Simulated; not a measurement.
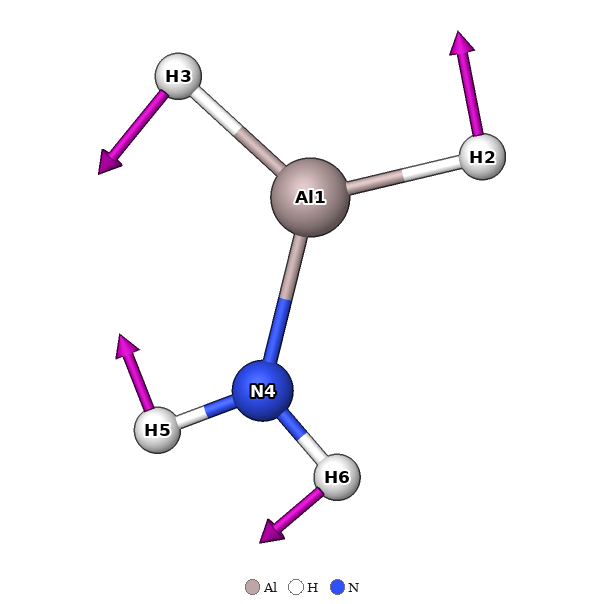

The arrows show one normal mode. Harmonic vibrations computed with RKS PBE0-D4/def2-TZVP at a stationary point of the same level.

> What kind of motion is it?

Mostly angle bending.

> At what wavenumber does it lie?

423 cm⁻¹; it is mode 1 of 12 counted from the lowest.

Cost: the PBE0-D4/def2-TZVP vibrational analysis behind this (6 atoms in its input) took 5 s on 4 threads of AMD EPYC 9R45. The host was shared, and the program was a development build.
